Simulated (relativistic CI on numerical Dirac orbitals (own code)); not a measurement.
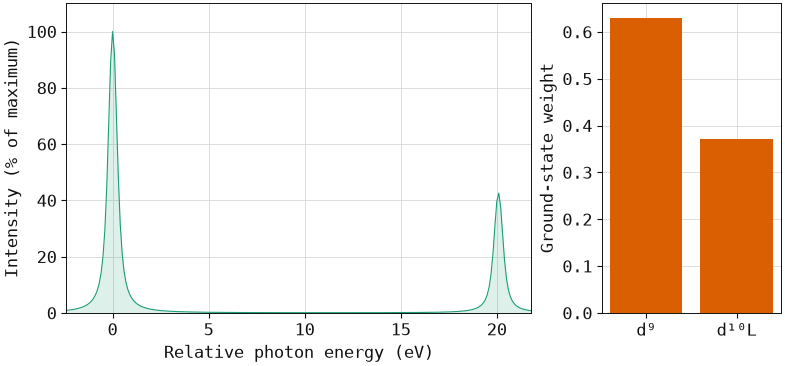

L₂,₃ X-ray absorption of nominal Cu²⁺ (d⁹) with Δ = 0.6, U_dd = 6.8, U_pd = 7.4, 10Dq = 1.45 (ligand 0.5), V(eg) = 2.2, V(t2g) = −1.06 eV, final-state hopping scaled by 1. Charge-transfer multiplet model of a cubic metal–ligand cluster, up to 1 ligand hole (L), atomic integrals computed for Dirac–Coulomb–Breit ions and scaled by 0.8, 300 K, Voigt broadening (Lorentzian 0.4 eV, Gaussian 0.3 eV). Energies are counted from the highest peak in the lower part of the range.

### What does the figure show?

The main maxima lie at 0.0 eV (100) and 20.1 eV (43), heights in % of the largest. The features below about 12 eV belong to the L₃ edge, those above mostly to the L₂ edge. The ground state is 63 % d⁹ and 37 % d¹⁰L, with 9.37 d electrons and S = 0.50.
